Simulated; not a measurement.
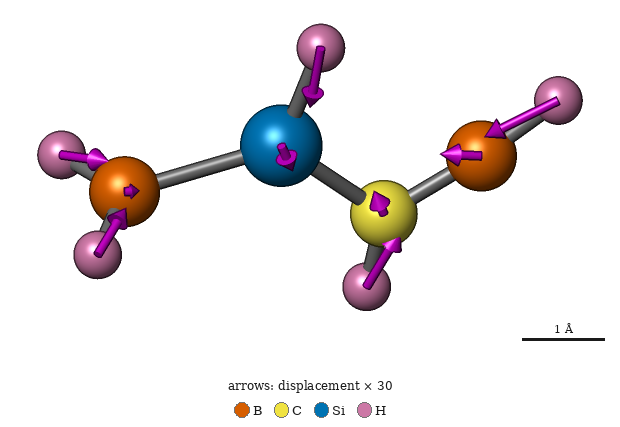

This is a relaxation of CH5B2Si (charge +1). The starting structure is drawn; purple arrows show the displacements, magnified 30 times. The two geometries are superimposed by the best rigid fit.

Style: ball-and-stick. Shown from a free direction.



Computed with RKS PBE0-D4/def2-TZVP. (force threshold 0.005 eV/Å; at most 200 steps)

### Which element moves most?

Hydrogen: up to 0.034 Å, against 0.018 Å for boron.

### What did the optimiser do to the structure, and how much energy did it gain?

Over 6 geometry steps the energy falls by 0.93 kcal/mol. Largest force component: 0.53 eV/Å at the start, 0.0039 eV/Å at the end. The largest move after the best rigid fit is that of an H atom, 0.034 Å. By element the largest moves are H 0.034 Å, B 0.018 Å, Si 0.015 Å, C 0.013 Å. Near-neighbour distances that change, for instance: C–Si 1.789 → 1.764 Å, B–H 1.211 → 1.189 Å, B–H 1.195 → 1.174 Å, C–H 1.103 → 1.085 Å. The run took 26 s on 2 threads of Arm Neoverse V1, on a shared host.
